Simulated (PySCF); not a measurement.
## NMR shielding calculation, with input and output: C$_{6}$H$_{7}$NO

The run: NMR shielding calculation of C$_{6}$H$_{7}$NO (2-pyridinemethanol). Method and program: GIAO PBE0/pcSseg-1 NMR shielding, non-relativistic, gas phase (PySCF 2.14.0).

The geometry comes from this level: GFN2-xTB, MD frame at 625 fs, 400 K. It belongs to a series of runs on one base structure; here: MD frame at 625 fs, 400 K. Figures and captions count atoms from 1; the log counts them from 0 in places.

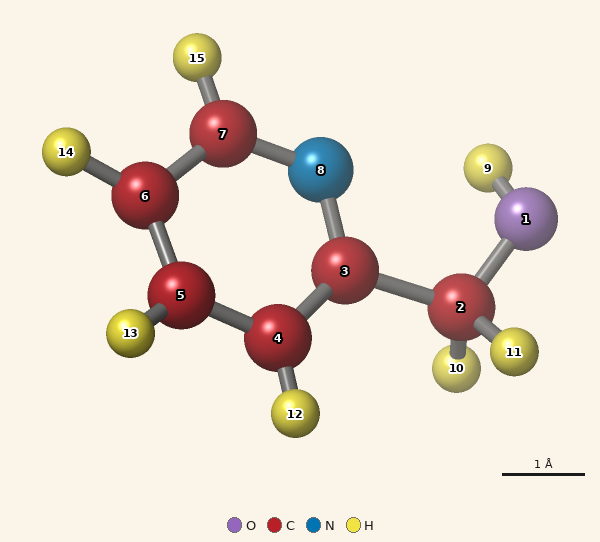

*The input geometry (ball-and-stick view, seen at a tilt; atoms are numbered from 1 in the order of the input).*

Key numbers

| quantity | value |
| --- | --- |
| outcome | converged |
| total energy | −362.319201 hartree |
| HOMO | −7.30 eV |
| LUMO | −0.86 eV |
| dipole moment | 3.13 D |
| isotropic shielding, O | 304.0 ppm |
| isotropic shielding, C | 18.3 to 108.9 ppm |
| isotropic shielding, N | −63.4 ppm |
| isotropic shielding, H | 23.1 to 28.4 ppm |
| hardware | 1 CPU thread, shared host |
| wall time | 48 s |
| peak memory | 0.75 GiB |

Input
```
{"job": {"kind": "nmr", "xc": "PBE0", "basis": "pcSseg-1", "pop": false}, "charge": 0, "multiplicity": 1}
O      2.064100     1.353300     0.815100
C      1.624700     0.158200     0.230700
C      0.065300     0.123000     0.061500
C     -0.652400    -1.111000    -0.093800
C     -2.021600    -1.051500    -0.124800
C     -2.675500     0.170500    -0.150400
C     -1.869900     1.282300     0.145200
N     -0.533700     1.267400     0.246800
H      1.653600     2.151800     0.411300
H      2.162400     0.023900    -0.792800
H      2.103700    -0.649700     0.885700
H     -0.225800    -1.992300    -0.209800
H     -2.637600    -1.878400    -0.138600
H     -3.802100     0.356100    -0.189500
H     -2.392800     2.154100     0.219300
```

The first line tells a small driver script what to run in PySCF; the rest is the geometry in Å.

Launch command:
```bash
OMP_NUM_THREADS=1 python <driver script> task.json out
```

Log
```
coarse grid: 13008 points
cycle   1  E = -362.1774034566  dE =  1.358e+00  |g| = 6.597e-01  |ddm| = 3.664e+00
cycle   2  E = -362.1001074400  dE =  7.730e-02  |g| = 9.402e-01  |ddm| = 1.394e+00
cycle   3  E = -362.2613515584  dE = -1.612e-01  |g| = 8.306e-02  |ddm| = 8.888e-01
cycle   4  E = -362.2624898719  dE = -1.138e-03  |g| = 4.621e-02  |ddm| = 1.249e-01
cycle   5  E = -362.2630109098  dE = -5.210e-04  |g| = 1.538e-02  |ddm| = 5.749e-02
cycle   6  E = -362.2630707320  dE = -5.982e-05  |g| = 3.681e-03  |ddm| = 1.621e-02
cycle   7  E = -362.2630740379  dE = -3.306e-06  |g| = 5.496e-04  |ddm| = 3.683e-03
final grid: 127056 points
cycle   8  E = -362.3191846875  dE = -3.335e-05  |g| = 8.721e-03  |ddm| = 3.432e-02
cycle   9  E = -362.3191757996  dE =  8.888e-06  |g| = 1.135e-02  |ddm| = 1.733e-02
cycle  10  E = -362.3192004895  dE = -2.469e-05  |g| = 1.194e-03  |ddm| = 9.535e-03
cycle  11  E = -362.3192007764  dE = -2.869e-07  |g| = 2.188e-04  |ddm| = 1.079e-03
cycle  12  E = -362.3192007821  dE = -5.716e-09  |g| = 1.556e-04  |ddm| = 3.219e-04
cycle  13  E = -362.3192007886  dE = -6.495e-09  |g| = 2.142e-05  |ddm| = 1.687e-04
cycle  14  E = -362.3192007887  dE = -9.709e-11  |g| = 8.615e-06  |ddm| = 2.898e-05
```

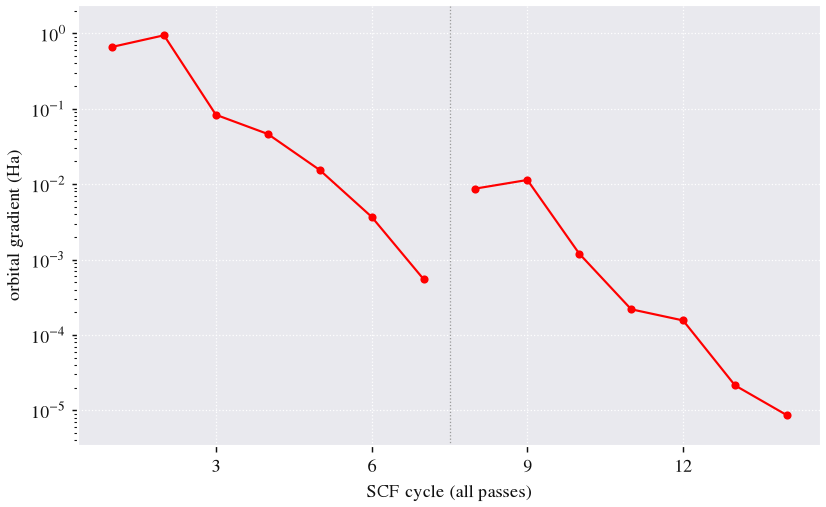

*Convergence of the self-consistent field: orbital gradient against the SCF cycle. The dotted line marks the change from a coarse to the final integration grid.*

The first 7 cycles use a coarse grid, the final grid takes over at cycle 8, and the field converges after 14 cycles in all.

```
converged SCF energy = -362.3192007887

GIAO shielding tensors (ppm)
atom      isotropic    diamagn.    paramagn.     s11        s22        s33       span
  0 O      303.979     384.892     -80.913    269.495    294.857    347.583     78.088
  1 C      108.940     240.260    -131.320     86.697     95.324    144.799     58.102
  2 C       18.271     254.695    -236.425    -74.533    -13.115    142.459    216.992
  3 C       64.205     252.593    -188.388    -45.635     54.141    184.108    229.744
  4 C       47.878     250.822    -202.944    -65.959     20.238    189.356    255.315
  5 C       49.191     261.724    -212.534    -76.827     56.840    167.560    244.386
  6 C       28.440     248.006    -219.566    -89.959     21.448    153.831    243.789
  7 N      -63.436     330.436    -393.872   -342.791   -155.363    307.844    650.635
  8 H       28.366      30.854      -2.487     18.236     26.903     39.959     21.723
  9 H       25.257      26.877      -1.620     20.320     25.584     29.866      9.546
 10 H       25.303      26.821      -1.518     20.493     25.599     29.818      9.325
 11 H       25.592      35.711     -10.119     22.651     23.398     30.727      8.076
 12 H       24.542      31.458      -6.916     21.600     23.886     28.139      6.539
 13 H       23.131      28.490      -5.359     20.786     22.816     25.790      5.004
 14 H       23.611      31.399      -7.788     20.183     21.550     29.101      8.918
```

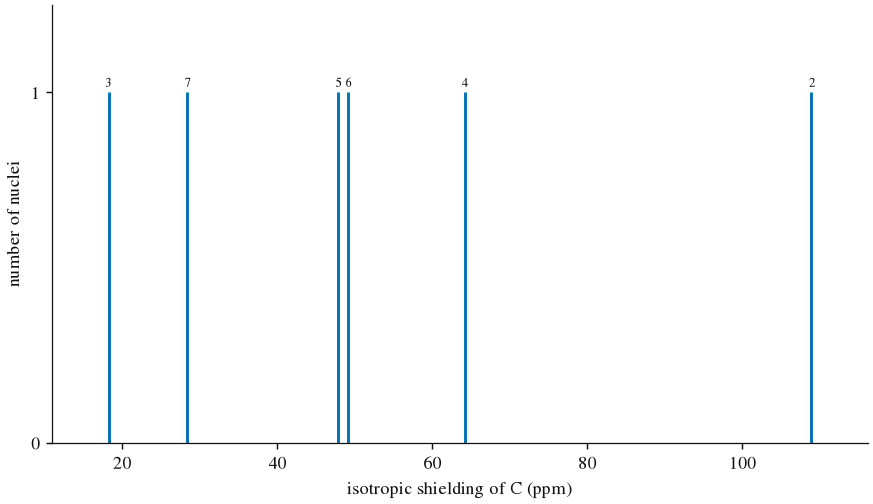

*Isotropic shieldings of the carbon nuclei in this fixed geometry, labelled by atom number; shielding grows to the right, so chemical shift grows to the left.*

The least shielded is C3 (18.3 ppm), the most shielded C2 (108.9 ppm).

Hardware used: one thread of AMD EPYC. The machine was shared with other jobs.
